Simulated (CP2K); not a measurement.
# C2H6AlS (SMILES [CH2][Al]([CH3])[SH]): MNDO

Aim: the energy difference between two shapes of C2H6AlS at MNDO, from 2 runs. Input form: an ASE script.

The results are computed with CP2K 2026.2.

2 further runs of the same task are left out: 2 set aside as unsound or not needed.

## (1) The molecule

The species is C2H6AlS (10 atoms), meant as a doublet with charge 0. SMILES: `[CH2][Al]([CH3])[SH]`. The shape comes from GFN2-xTB, which is rough for such elements, and wasn't checked as a minimum. This is one conformer, not always the lowest.

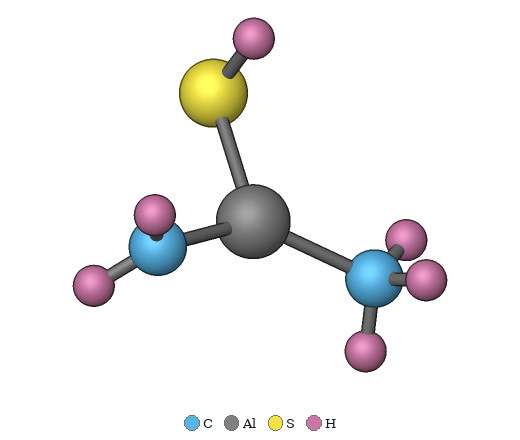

The structure, seen from a chosen angle (carbon blue, aluminium grey, sulfur yellow, hydrogen pink).

## (2) Energy and gradient at MNDO

The input, run.py:

```python
import numpy as np
from ase import Atoms
from ase.calculators.cp2k import CP2K

atoms = Atoms(['C', 'Al', 'C', 'S', 'H', 'H', 'H', 'H', 'H', 'H'],
              positions=[(-1.597890, 1.172460, -0.539390),
                         (-0.066490, 0.040930, -0.239610),
                         (0.505690, -1.324030, 1.096610),
                         (1.445620, 0.398990, -1.862120),
                         (-2.426110, 0.921180, -1.198270),
                         (-1.686730, 2.202870, -0.204210),
                         (-0.196030, -2.162640, 1.150240),
                         (1.491540, -1.744510, 0.861070),
                         (0.565260, -0.915090, 2.109740),
                         (1.965130, 1.409830, -1.174060)])
atoms.set_cell([12.4, 12.4, 12.0])
atoms.center()
cp2k_input = """
&FORCE_EVAL
    METHOD QUICKSTEP
    &DFT
        MULTIPLICITY 2
        UNRESTRICTED_KOHN_SHAM T
        &QS
            METHOD MNDO
            EPS_DEFAULT 1.0E-10
            &SE
                &COULOMB
                    CUTOFF [angstrom] 50
                    RC_RANGE [angstrom] 0
                &END COULOMB
                &EXCHANGE
                    CUTOFF [angstrom] 50
                    RC_RANGE [angstrom] 0
                &END EXCHANGE
            &END SE
        &END QS
        &POISSON
            PERIODIC NONE
            POISSON_SOLVER ANALYTIC
        &END POISSON
        # self-consistent field
        &SCF
            SCF_GUESS ATOMIC
            EPS_SCF 1.0E-06
            MAX_SCF 80
            ADDED_MOS 4
            &DIAGONALIZATION
                ALGORITHM STANDARD
            &END DIAGONALIZATION
            &MIXING
                METHOD DIRECT_P_MIXING
                ALPHA 0.4
            &END MIXING
        &END SCF
        &PRINT
            &MOMENTS
                PERIODIC F
                REFERENCE COM
                MAX_MOMENT 1
            &END MOMENTS
            &MO ON
                ENERGIES T
                OCCUPATION_NUMBERS T
                NDIGITS 6
                &EACH
                    QS_SCF 0
                &END EACH
                ADD_LAST NUMERIC
            &END MO
            &HIRSHFELD OFF
            &END HIRSHFELD
        &END PRINT
    &END DFT
    &SUBSYS
    &END SUBSYS
&END FORCE_EVAL
"""
calc = CP2K(command="cp2k.psmp -s", label="job", inp=cp2k_input, basis_set=None, basis_set_file=None, potential_file=None, pseudo_potential=None, xc=None, cutoff=None, max_scf=None, charge=None, uks=False,
            force_eval_method=None, print_level="LOW", poisson_solver=None, stress_tensor=False)
atoms.calc = calc
e = atoms.get_potential_energy()
f = atoms.get_forces()
print(f"energy = {e:.6f} eV")
print("forces (eV/angstrom):")
for s, v in zip(atoms.get_chemical_symbols(), f):
    print(f"{s:2s} {v[0]:10.5f} {v[1]:10.5f} {v[2]:10.5f}")
```

Launch:

```console
$ OMP_NUM_THREADS=1 python run.py
```

Standard output:

```text
energy = -616.799920 eV
forces (eV/angstrom):
C     1.77484   -1.35859    0.40694
Al   -0.08215    0.13097   -0.50998
C    -0.82350    1.58279   -1.46808
S    -1.00964    0.44091    2.18643
H     0.21167   -0.32510    0.10476
H     0.28066   -0.18058    0.21349
H    -0.41908   -0.21323   -0.22735
H     0.22811    0.08254   -0.28709
H    -0.01944    0.45667    0.29479
H    -0.14147   -0.61639   -0.71389
```

job.out:

```text
CP2K| version string:                                       CP2K version 2026.2
 CP2K| Input file name                                                   job.inp

 GLOBAL| Basis set file name                                           BASIS_SET
 GLOBAL| Potential file name                                           POTENTIAL
 GLOBAL| Coordinate file name                                      __STD_INPUT__
 GLOBAL| Method name                                                        CP2K
 GLOBAL| Project name                                                        job
 GLOBAL| Run type                                                   ENERGY_FORCE
 GLOBAL| FFT library                                                       FFTW3
 GLOBAL| Diagonalization library                                       ScaLAPACK
 GLOBAL| Global print level                                                  LOW
 GLOBAL| Total number of message passing processes                             1
 GLOBAL| Number of threads for this process                                    1
 GLOBAL| CPU model name                                                  UNKNOWN

 GENERATE|  Preliminary Number of Bonds generated:                             0
 GENERATE|  Achieved consistency in connectivity generation.

 *** WARNING in qs_kind_types.F:2264 :: Information provided in the input ***
 *** file regarding BASIS for KIND <C> will be ignored!                   ***

 *** WARNING in qs_kind_types.F:2264 :: Information provided in the input ***
 *** file regarding BASIS for KIND <Al> will be ignored!                  ***

 *** WARNING in qs_kind_types.F:2264 :: Information provided in the input ***
 *** file regarding BASIS for KIND <S> will be ignored!                   ***

 *** WARNING in qs_kind_types.F:2264 :: Information provided in the input ***
 *** file regarding BASIS for KIND <H> will be ignored!                   ***

[... 61 lines left out ...]
  Step     Update method      Time    Convergence         Total energy    Change
[... 20 lines left out ...]
  *** SCF run converged in    18 steps ***
[... 6 lines left out ...]
  Total energy [eV]:                                         -616.79992009523585
[... 2 lines left out ...]
  Heat of formation [kcal/mol]:                                19.34593842774066
[... 25 lines left out ...]
 SE_DIPOLE| Dipole type                                             non-periodic
 SE_DIPOLE| Moment [a.u.]           0.51627989      -0.08208069      -0.97802736
 SE_DIPOLE| Moment [Debye]          1.31225246      -0.20862828      -2.48589736
 SE_DIPOLE| Derivative [a.u.]       0.00000000       0.00000000       0.00000000

 ENERGY| Total FORCE_EVAL ( QS ) energy [hartree]            -22.666980971887767

 -------------------------------------------------------------------------------
 -                                                                             -
 -                                T I M I N G                                  -
 -                                                                             -
 -------------------------------------------------------------------------------
 SUBROUTINE                       CALLS  ASD         SELF TIME        TOTAL TIME
                                MAXIMUM       AVERAGE  MAXIMUM  AVERAGE  MAXIMUM
 CP2K                                 1  1.0    0.041    0.041    0.104    0.104
 qs_forces                            1  2.0    0.000    0.000    0.051    0.051
 qs_energies                          1  3.0    0.000    0.000    0.049    0.049
 scf_env_do_scf                       1  4.0    0.000    0.000    0.047    0.047
 scf_env_do_scf_inner_loop           18  5.0    0.001    0.001    0.047    0.047
 qs_scf_new_mos                      18  6.0    0.000    0.000    0.034    0.034
 calculate_dm_sparse                 36  7.0    0.000    0.000    0.022    0.022
 cp_dbcsr_plus_fm_fm_t               36  8.0    0.000    0.000    0.021    0.021
 dbcsr_multiply_generic              36  9.0    0.001    0.001    0.016    0.016
 rebuild_ks_matrix                   19  6.8    0.000    0.000    0.011    0.011
 build_se_fock_matrix                19  7.8    0.000    0.000    0.011    0.011
 qs_ks_update_qs_env                 18  6.0    0.000    0.000    0.010    0.010
 make_m2s                            72 10.0    0.001    0.001    0.008    0.008
 build_fock_matrix_coulomb           19  8.8    0.002    0.002    0.008    0.008
 read_input                           1  2.0    0.005    0.005    0.008    0.008
 -------------------------------------------------------------------------------

 -------------------------------------------------------------------------------
```

It took 0.95 s on 1 thread of Arm Neoverse V1, shared host.

## (3) The distorted shape

The input, cp2k_ase.py:

```python
import numpy as np
from ase import Atoms
from ase.calculators.cp2k import CP2K

atoms = Atoms(['C', 'Al', 'C', 'S', 'H', 'H', 'H', 'H', 'H', 'H'],
              positions=[(-1.608896, 1.190449, -0.537972),
                         (-0.056659, 0.022469, -0.241619),
                         (0.509157, -1.319153, 1.087483),
                         (1.438134, 0.385476, -1.865289),
                         (-2.383867, 0.892215, -1.182324),
                         (-1.674132, 2.223393, -0.211448),
                         (-0.178161, -2.194876, 1.138178),
                         (1.484941, -1.751070, 0.860769),
                         (0.544690, -0.898501, 2.106366),
                         (1.970078, 1.421828, -1.173618)])
atoms.set_cell([12.4, 12.4, 12.0])
atoms.center()
template = """
&FORCE_EVAL
   METHOD Quickstep
   &DFT
      MULTIPLICITY 2
      LSD T
      &QS
         METHOD MNDO
         EPS_DEFAULT 1.0E-10
         &SE
            &COULOMB
               CUTOFF [angstrom] 50
               RC_RANGE [angstrom] 0
            &END COULOMB
            &EXCHANGE
               CUTOFF [angstrom] 50
               RC_RANGE [angstrom] 0
            &END EXCHANGE
         &END SE
      &END QS
      &POISSON
         PERIODIC NONE
         POISSON_SOLVER ANALYTIC
      &END POISSON
      &SCF
         SCF_GUESS ATOMIC
         EPS_SCF 1.0E-06
         MAX_SCF 80
         ADDED_MOS 4
         &DIAGONALIZATION
            ALGORITHM STANDARD
         &END DIAGONALIZATION
         &MIXING
            METHOD DIRECT_P_MIXING
            ALPHA 0.4
         &END MIXING
      &END SCF
      # extra output
      &PRINT
         &MOMENTS
            PERIODIC F
            REFERENCE COM
            MAX_MOMENT 1
         &END MOMENTS
         &MO ON
            ENERGIES T
            OCCUPATION_NUMBERS T
            NDIGITS 6
            &EACH
               QS_SCF 0
            &END EACH
            ADD_LAST NUMERIC
         &END MO
         &HIRSHFELD OFF
         &END HIRSHFELD
      &END PRINT
   &END DFT
   &SUBSYS
   &END SUBSYS
&END FORCE_EVAL
"""
calculator = CP2K(command="cp2k.psmp -s", label="qs", inp=template, basis_set=None, basis_set_file=None, potential_file=None, pseudo_potential=None, xc=None, cutoff=None, max_scf=None, charge=None, uks=False,
            force_eval_method=None, print_level="LOW", poisson_solver=None, stress_tensor=False)
atoms.calc = calculator
print("E / eV:", round(atoms.get_potential_energy(), 6))
forces = atoms.get_forces()
print(np.array2string(forces, precision=5, suppress_small=True))
print("largest force / (eV/A): %.4f" % np.linalg.norm(forces, axis=1).max())
```

Launch:

```console
$ OMP_NUM_THREADS=1 python cp2k_ase.py
```

Standard output:

```text
E / eV: -616.717857
[[ 3.26178 -1.39044  1.28873]
 [-0.37564  0.53143 -0.55368]
 [-1.40293  1.01186 -1.08265]
 [-0.65803  0.97746  2.47376]
 [-0.97663 -0.52613 -0.744  ]
 [ 0.17    -0.19017  0.15682]
 [-0.10776  0.39027 -0.1992 ]
 [ 0.53869  0.10953 -0.26424]
 [ 0.00214  0.25673 -0.02285]
 [-0.45164 -1.17055 -1.0527 ]]
largest force / (eV/A): 3.7727
```

qs.out:

```text
CP2K| version string:                                       CP2K version 2026.2
 CP2K| Input file name                                                    qs.inp

 GLOBAL| Basis set file name                                           BASIS_SET
 GLOBAL| Potential file name                                           POTENTIAL
 GLOBAL| Coordinate file name                                      __STD_INPUT__
 GLOBAL| Method name                                                        CP2K
 GLOBAL| Project name                                                         qs
 GLOBAL| Run type                                                   ENERGY_FORCE
 GLOBAL| FFT library                                                       FFTW3
 GLOBAL| Diagonalization library                                       ScaLAPACK
 GLOBAL| Global print level                                                  LOW
 GLOBAL| Total number of message passing processes                             1
 GLOBAL| Number of threads for this process                                    1
 GLOBAL| CPU model name                                                  UNKNOWN

 GENERATE|  Preliminary Number of Bonds generated:                             0
 GENERATE|  Achieved consistency in connectivity generation.

 *** WARNING in qs_kind_types.F:2264 :: Information provided in the input ***
 *** file regarding BASIS for KIND <C> will be ignored!                   ***

 *** WARNING in qs_kind_types.F:2264 :: Information provided in the input ***
 *** file regarding BASIS for KIND <Al> will be ignored!                  ***

 *** WARNING in qs_kind_types.F:2264 :: Information provided in the input ***
 *** file regarding BASIS for KIND <S> will be ignored!                   ***

 *** WARNING in qs_kind_types.F:2264 :: Information provided in the input ***
 *** file regarding BASIS for KIND <H> will be ignored!                   ***

[... 61 lines left out ...]
  Step     Update method      Time    Convergence         Total energy    Change
[... 20 lines left out ...]
  *** SCF run converged in    18 steps ***
[... 6 lines left out ...]
  Total energy [eV]:                                         -616.71785687019099
[... 2 lines left out ...]
  Heat of formation [kcal/mol]:                                21.23836150406374
[... 25 lines left out ...]
 SE_DIPOLE| Dipole type                                             non-periodic
 SE_DIPOLE| Moment [a.u.]           0.50247933      -0.06622150      -0.95548264
 SE_DIPOLE| Moment [Debye]          1.27717495      -0.16831824      -2.42859439
 SE_DIPOLE| Derivative [a.u.]       0.00000000       0.00000000       0.00000000

 ENERGY| Total FORCE_EVAL ( QS ) energy [hartree]            -22.663965203727628

 -------------------------------------------------------------------------------
 -                                                                             -
 -                                T I M I N G                                  -
 -                                                                             -
 -------------------------------------------------------------------------------
 SUBROUTINE                       CALLS  ASD         SELF TIME        TOTAL TIME
                                MAXIMUM       AVERAGE  MAXIMUM  AVERAGE  MAXIMUM
 CP2K                                 1  1.0    0.037    0.037    0.099    0.099
 qs_forces                            1  2.0    0.000    0.000    0.051    0.051
 qs_energies                          1  3.0    0.000    0.000    0.049    0.049
 scf_env_do_scf                       1  4.0    0.000    0.000    0.047    0.047
 scf_env_do_scf_inner_loop           18  5.0    0.001    0.001    0.047    0.047
 qs_scf_new_mos                      18  6.0    0.000    0.000    0.034    0.034
 calculate_dm_sparse                 36  7.0    0.000    0.000    0.022    0.022
 cp_dbcsr_plus_fm_fm_t               36  8.0    0.000    0.000    0.021    0.021
 dbcsr_multiply_generic              36  9.0    0.001    0.001    0.016    0.016
 rebuild_ks_matrix                   19  6.8    0.000    0.000    0.011    0.011
 build_se_fock_matrix                19  7.8    0.000    0.000    0.011    0.011
 qs_ks_update_qs_env                 18  6.0    0.000    0.000    0.010    0.010
 build_fock_matrix_coulomb           19  8.8    0.002    0.002    0.008    0.008
 make_m2s                            72 10.0    0.001    0.001    0.008    0.008
 read_input                           1  2.0    0.005    0.005    0.007    0.007
 -------------------------------------------------------------------------------

 -------------------------------------------------------------------------------
```

Wall time 0.93 s (1 thread of Arm Neoverse V1, shared host).

## (4) Outcome

At MNDO:

```
                                           quantity          value
                          first shape: total energy   -22.66698 Eh
                         first shape: dipole moment         2.82 D
    first shape: HOMO energy (highest over α and β)       -9.25 eV
     first shape: LUMO energy (lowest over α and β)       -0.80 eV
                     first shape: heat of formation  19.3 kcal/mol
                      distorted shape: total energy   -22.66397 Eh
                     distorted shape: dipole moment         2.75 D
distorted shape: HOMO energy (highest over α and β)       -9.25 eV
 distorted shape: LUMO energy (lowest over α and β)       -0.80 eV
                 distorted shape: heat of formation  21.2 kcal/mol
             energy change with the atoms displaced       0.082 eV
```

**Reading.** With the atoms displaced the energy rises by 0.08 eV (7.9 kJ/mol). The first shape isn't relaxed at this level, so the change isn't measured from a minimum.
